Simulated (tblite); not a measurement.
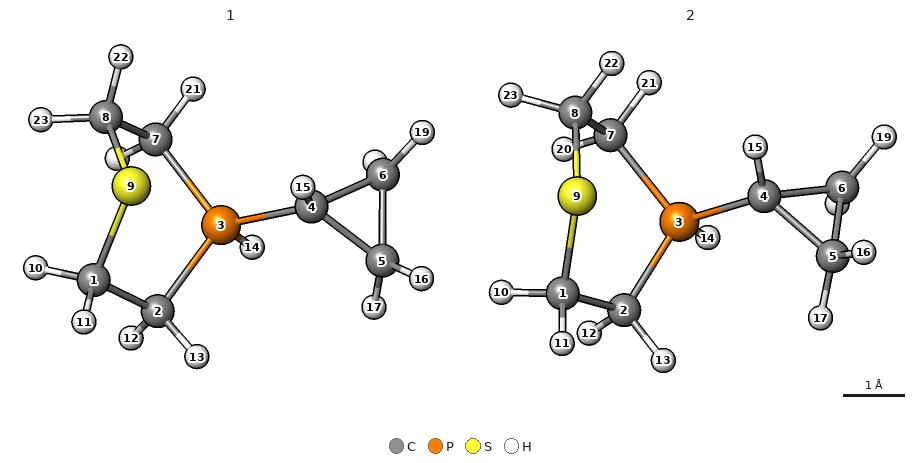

Two geometries of C7H14PS (charge +1), drawn at one scale. One is the start of a relaxation, the other its converged end. The picture is a ball-and-stick view, seen at a tilt.

Computed with GFN2-xTB geometry optimisation, gas phase (tblite 0.8.0). 

Question: Which geometry has the lower energy?

Answer: Structure 1 is the relaxed one. The atom that moves furthest after the best rigid fit is an H atom (0.83 Å). Largest moves by element: H 0.83 Å, C 0.43 Å, S 0.29 Å, P 0.23 Å. Some distances before and after: P–S 2.967 → 2.720 Å, C–H 1.115 → 1.082 Å, H–P 1.421 → 1.390 Å, C–P 1.798 → 1.829 Å. Among the angles between lasting bonds that change: C–S–C 112.9° → 99.0°, C–P–C 109.9° → 118.6°, C–C–H 105.0° → 112.1°. Groups turn about C–S by about 30°, C–P by about 30°, C–S by about 20°. Over 115 geometry steps the energy falls by 18.3 kcal/mol. Cost: 0.95 s on 1 thread of Arm Neoverse V2 (shared host).
